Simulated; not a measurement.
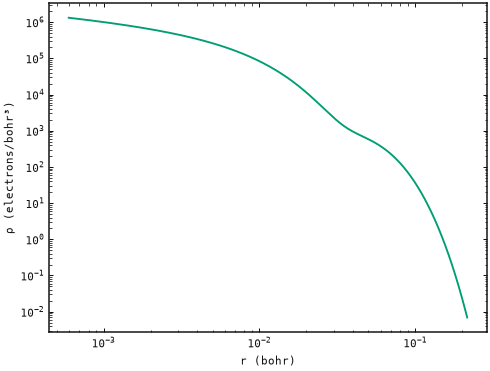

Po⁸¹⁺ (Z = 84, 3 electrons); electrons: [He] 2s1. Theory: Dirac Kohn-Sham, relativistic LDA (MacDonald-Vosko exchange, VWN5 correlation), spin-unpolarised, spherical densities, finite nucleus (computed with the in-house radial solver).

The plot shows the electron density ρ(r) on a logarithmic scale.

Q: What does the plot show?

Answer: The density falls from 1.3×10⁶ electrons/bohr³ at the inner end (r = 0.00060 bohr) to 0.001 at r = 0.240 bohr, a common measure of the size of an atom or ion. The highest occupied orbital, 2s (⟨r⟩ = 0.0621 bohr, −26.17 keV), is also the most diffuse and sets the fall-off far out: over the last part drawn ln ρ falls by 77 per bohr, against 2√(−2ε) = 88 for the pure exponential.

The run behind this needed 0.02 s (wall time) on one thread (processor not recorded).
